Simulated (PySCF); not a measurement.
# From one method to the next for As³⁺, part 2 of 2

PySCF 2.14.0; each run moves one setting of the base script, with the edits that it forces. Earlier steps stand in the parts before.

## (5) M06l (RKS)

Edit 3 changes functional: none (Hartree–Fock) → m06l; SCF type: RHF → RKS.

Contents of input.py:

```python
from pyscf import gto, dft

mol = gto.M(
    atom='As 0 0 0',
    basis='def2-tzvpp',
    charge=3,
    spin=0,
    verbose=4,
)
mf = dft.RKS(mol, xc='m06l')
mf.kernel()
mf.analyze()
print('orbital energies (hartree):', mf.mo_energy[..., max(0, mol.nelec[1]-3):mol.nelec[0]+3].round(4))
```

Started as:

```bash
> OMP_NUM_THREADS=1 python input.py
```

Standard output:

```text
[... 35 set-up lines left out, the same as in an earlier log ...]
XC functionals = m06l
    Y. Zhao and D. G. Truhlar.,  J. Chem. Phys. 125, 194101 (2006)
    Y. Zhao and D. G. Truhlar.,  J. Chem. Phys. 125, 194101 (2006)
[... 13 set-up lines left out, the same as in an earlier log ...]
init E= -2234.93236968563
  HOMO = -0.514015703436374  LUMO = -0.18241271232314  gap/eV = 9.02338
cycle= 1 E= -2233.5962308414  delta_E= 1.34  |g|= 0.722  |ddm|= 1.25
  HOMO = -1.68254671802159  LUMO = -1.26115271668435  gap/eV = 11.46671
cycle= 2 E= -2233.66366272255  delta_E= -0.0674  |g|= 0.664  |ddm|= 1.75
  HOMO = -1.63098538883815  LUMO = -1.21512706485239  gap/eV = 11.31608
cycle= 3 E= -2233.69093709824  delta_E= -0.0273  |g|= 0.0292  |ddm|= 0.229
  HOMO = -1.6034143293228  LUMO = -1.18806007353828  gap/eV = 11.30236
cycle= 4 E= -2233.69106731275  delta_E= -0.00013  |g|= 0.00355  |ddm|= 0.0814
  HOMO = -1.60302712486976  LUMO = -1.18750422942245  gap/eV = 11.30695
cycle= 5 E= -2233.69106815388  delta_E= -8.41e-07  |g|= 4.29e-05  |ddm|= 0.00256
  HOMO = -1.60302782384557  LUMO = -1.18750585018222  gap/eV = 11.30693
cycle= 6 E= -2233.69106815423  delta_E= -3.43e-10  |g|= 3.03e-06  |ddm|= 0.000155
  HOMO = -1.60302776508746  LUMO = -1.18750571656914  gap/eV = 11.30693
Extra cycle  E= -2233.69106815423  delta_E= -2.73e-12  |g|= 2.74e-06  |ddm|= 6.83e-06
converged SCF energy = -2233.69106815423
**** SCF Summaries ****
Total Energy =                       -2233.691068154230379
Nuclear Repulsion Energy =               0.000000000000000
One-electron Energy =                -3073.570017254508002
Two-electron Energy =                  839.878949100277737
Two-electron Coulomb Energy =          921.949854834499092
DFT Exchange-Correlation Energy =      -82.070905734221398
HOMO-LUMO gap [eV] =                    11.306930862053402
**** MO energy ****
MO #1   energy= -426.475095984643  occ= 2
MO #2   energy= -55.0124839599921  occ= 2
MO #3   energy= -49.1981074254467  occ= 2
MO #4   energy= -49.1981074254465  occ= 2
MO #5   energy= -49.1981074254465  occ= 2
MO #6   energy= -8.2732224197214   occ= 2
MO #7   energy= -6.27772440250524  occ= 2
MO #8   energy= -6.27772440250522  occ= 2
MO #9   energy= -6.27772440250517  occ= 2
MO #10  energy= -2.82423592640213  occ= 2
MO #11  energy= -2.82423592640212  occ= 2
MO #12  energy= -2.82423592640211  occ= 2
MO #13  energy= -2.8242359264021   occ= 2
MO #14  energy= -2.8242359264021   occ= 2
MO #15  energy= -1.60302776508746  occ= 2
MO #16  energy= -1.18750571656914  occ= 0
MO #17  energy= -1.18750571656913  occ= 0
MO #18  energy= -1.18750571656912  occ= 0
MO #19  energy= -0.626095604056256 occ= 0
MO #20  energy= -0.626095604056254 occ= 0
MO #21  energy= -0.626095604056253 occ= 0
MO #22  energy= -0.626095604056248 occ= 0
MO #23  energy= -0.626095604056245 occ= 0
MO #24  energy= -0.529557109341423 occ= 0
MO #25  energy= -0.477541110989439 occ= 0
MO #26  energy= -0.477541110989408 occ= 0
MO #27  energy= -0.4775411109894   occ= 0
MO #28  energy= 0.0443940409064843 occ= 0
MO #29  energy= 0.044394040906534  occ= 0
MO #30  energy= 0.0443940409065538 occ= 0
MO #31  energy= 0.0443940409065741 occ= 0
MO #32  energy= 0.0443940409065948 occ= 0
MO #33  energy= 0.155936063020693  occ= 0
MO #34  energy= 0.155936063020754  occ= 0
MO #35  energy= 0.155936063020756  occ= 0
MO #36  energy= 0.155936063020759  occ= 0
MO #37  energy= 0.15593606302076   occ= 0
MO #38  energy= 0.155936063020763  occ= 0
MO #39  energy= 0.155936063020766  occ= 0
MO #40  energy= 1.0651527380729    occ= 0
MO #41  energy= 1.06515273807297   occ= 0
MO #42  energy= 1.06515273807298   occ= 0
MO #43  energy= 1.93912155822044   occ= 0
MO #44  energy= 1.93912155822079   occ= 0
MO #45  energy= 1.93912155822083   occ= 0
MO #46  energy= 1.93912155822094   occ= 0
MO #47  energy= 1.9391215582211    occ= 0
MO #48  energy= 4.10246077051176   occ= 0
 ** Mulliken pop on meta-lowdin orthogonal AOs  **
 ** Mulliken pop  **
pop of  0 As 1s           1.99997
pop of  0 As 2s           1.99972
pop of  0 As 3s           1.99847
pop of  0 As 4s           1.93705
pop of  0 As 5s           0.06313
pop of  0 As 6s           0.00166
pop of  0 As 2px          1.99997
pop of  0 As 2py          1.99997
pop of  0 As 2pz          1.99997
pop of  0 As 3px          1.99989
pop of  0 As 3py          1.99989
pop of  0 As 3pz          1.99989
pop of  0 As 4px          0.00006
pop of  0 As 4py          0.00006
pop of  0 As 4pz          0.00006
pop of  0 As 5px          0.00000
pop of  0 As 5py          0.00000
pop of  0 As 5pz          0.00000
pop of  0 As 6px          0.00008
pop of  0 As 6py          0.00008
pop of  0 As 6pz          0.00008
pop of  0 As 3dxy         1.99998
pop of  0 As 3dyz         1.99998
pop of  0 As 3dz^2        1.99998
pop of  0 As 3dxz         1.99998
pop of  0 As 3dx2-y2      1.99998
pop of  0 As 4dxy         0.00001
pop of  0 As 4dyz         0.00001
pop of  0 As 4dz^2        0.00001
pop of  0 As 4dxz         0.00001
pop of  0 As 4dx2-y2      0.00001
pop of  0 As 5dxy         0.00000
pop of  0 As 5dyz         0.00000
pop of  0 As 5dz^2        0.00000
pop of  0 As 5dxz         0.00000
pop of  0 As 5dx2-y2      0.00000
pop of  0 As 6dxy         0.00001
pop of  0 As 6dyz         0.00001
pop of  0 As 6dz^2        0.00001
pop of  0 As 6dxz         0.00001
pop of  0 As 6dx2-y2      0.00001
pop of  0 As 4f-3         0.00000
pop of  0 As 4f-2         0.00000
pop of  0 As 4f-1         0.00000
pop of  0 As 4f+0         0.00000
pop of  0 As 4f+1         0.00000
pop of  0 As 4f+2         0.00000
pop of  0 As 4f+3         0.00000
 ** Mulliken atomic charges  **
charge of    0As =      3.00000

WARN: System has nonzero charge 3; the dipole moment is origin-dependent.
Location of origin: [0. 0. 0.]

Dipole moment(X, Y, Z, Debye): -0.00000, -0.00000, -0.00000
orbital energies (hartree): [-2.8242 -2.8242 -1.603  -1.1875 -1.1875 -1.1875]
```

Wall time 0.98 s (1 thread of Intel Xeon 6975P-C, shared host).

This run: E(SCF) = -2233.691068 Eh, 6 cycles.

## (6) CCSD

Edit 4 changes step after the SCF: analyze → ccsd; frozen orbitals: none → 9.

Contents of input.py:

```python
from pyscf import gto, scf, cc

mol = gto.M(
    atom='As 0 0 0',
    basis='def2-tzvpp',
    charge=3,
    spin=0,
    verbose=4,
)
mf = scf.RHF(mol)
mf.kernel()
mycc = cc.CCSD(mf, frozen=9)
mycc.kernel()
mf.dip_moment()
print('orbital energies (hartree):', mf.mo_energy[..., max(0, mol.nelec[1]-3):mol.nelec[0]+3].round(4))
```

Started as:

```bash
> OMP_NUM_THREADS=1 python input.py
```

Standard output, shortened:

```text
[lines on the frontier levels of each cycle are left out]
[... 35 set-up lines left out, the same as in an earlier log ...]
init E= -2233.11987236451
cycle= 1 E= -2232.11376060365  delta_E= 1.01  |g|= 0.52  |ddm|= 1.25
cycle= 2 E= -2232.17311389868  delta_E= -0.0594  |g|= 0.28  |ddm|= 1.25
cycle= 3 E= -2232.17824322877  delta_E= -0.00513  |g|= 0.0281  |ddm|= 0.177
cycle= 4 E= -2232.17855841966  delta_E= -0.000315  |g|= 0.00391  |ddm|= 0.123
cycle= 5 E= -2232.17856128659  delta_E= -2.87e-06  |g|= 0.000137  |ddm|= 0.0107
cycle= 6 E= -2232.17856128911  delta_E= -2.51e-09  |g|= 6.67e-06  |ddm|= 0.00015
cycle= 7 E= -2232.17856128911  delta_E= -5e-12  |g|= 1.59e-07  |ddm|= 6.36e-06
Extra cycle  E= -2232.17856128911  delta_E= 4.55e-13  |g|= 3.55e-08  |ddm|= 2.27e-07
converged SCF energy = -2232.17856128911

******** <class 'pyscf.cc.ccsd.CCSD'> ********
CC2 = 0
CCSD nocc = 6, nmo = 39
frozen orbitals 9
max_cycle = 50
direct = 0
conv_tol = 1e-07
conv_tol_normt = 1e-05
diis_space = 6
diis_start_cycle = 0
diis_start_energy_diff = 1e+09
Init t2, MP2 energy = -2232.31970803816  E_corr(MP2) -0.141146749052812
Init E_corr(CCSD) = -0.141146749052813
cycle = 1  E_corr(CCSD) = -0.141374453485536  dE = -0.000227704433  norm(t1,t2) = 0.0412878
cycle = 2  E_corr(CCSD) = -0.14645611083204  dE = -0.00508165735  norm(t1,t2) = 0.0150681
cycle = 3  E_corr(CCSD) = -0.147438619923187  dE = -0.000982509091  norm(t1,t2) = 0.00607796
cycle = 4  E_corr(CCSD) = -0.147842199754884  dE = -0.000403579832  norm(t1,t2) = 0.00079618
cycle = 5  E_corr(CCSD) = -0.147825357002186  dE = 1.68427527e-05  norm(t1,t2) = 8.78708e-05
cycle = 6  E_corr(CCSD) = -0.147824054679338  dE = 1.30232285e-06  norm(t1,t2) = 8.38668e-06
cycle = 7  E_corr(CCSD) = -0.14782416398013  dE = -1.09300792e-07  norm(t1,t2) = 1.6955e-06
cycle = 8  E_corr(CCSD) = -0.147824131409574  dE = 3.25705562e-08  norm(t1,t2) = 1.63713e-07
CCSD converged
E(CCSD) = -2232.32638542052  E_corr = -0.1478241314095736

WARN: System has nonzero charge 3; the dipole moment is origin-dependent.
Location of origin: [0. 0. 0.]

Dipole moment(X, Y, Z, Debye):  0.00000, -0.00000,  0.00000
orbital energies (hartree): [-3.3809 -3.3809 -1.7407 -0.9958 -0.9958 -0.9958]
```

Run time: 0.66 s. Hardware: 1 thread of Intel Xeon 6975P-C, shared host.

This run: E(SCF) = -2232.178561 Eh (no change), 7 cycles, E(CCSD) − E(SCF) = -0.14782 Eh.

## (7) Side by side

This closing draws on all 2 parts.

```tsv
run	E(SCF) (hartree)	from base (eV)	cycles	gap (eV)	after the SCF
base	-2232.178561	0	7	20.27	n/a
SCF alone	-2232.178561	0.0000	7	20.27	n/a
m062x (RKS)	-2233.770164	not comparable	6	15.43	n/a
m06l (RKS)	-2233.691068	not comparable	6	11.31	n/a
CCSD	-2232.178561	0.0000	7	20.27	CCSD correlation -4.022 eV, core frozen
```

Wall time on 1 thread of Intel Xeon 6975P-C, shared host, start-up included: base 0.62 s; SCF alone 0.52 s; m062x (RKS) 0.94 s; m06l (RKS) 0.98 s; CCSD 0.66 s.

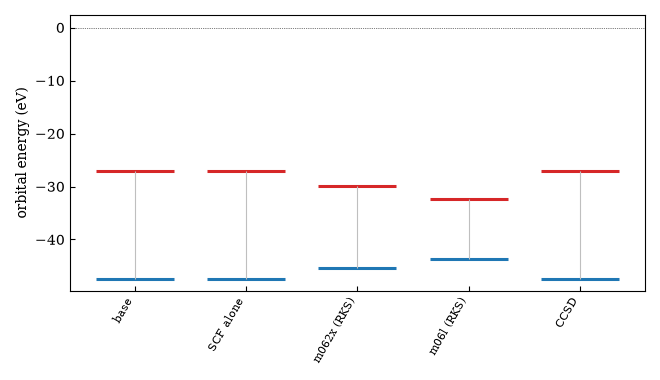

Frontier levels by run: filled blue, empty red.

The gap between the frontier levels is 11.3 eV with m06l (0 % exact exchange) and 15.4 eV with m062x (54 %): exact exchange opens it. A lower total energy from another functional means nothing by itself.
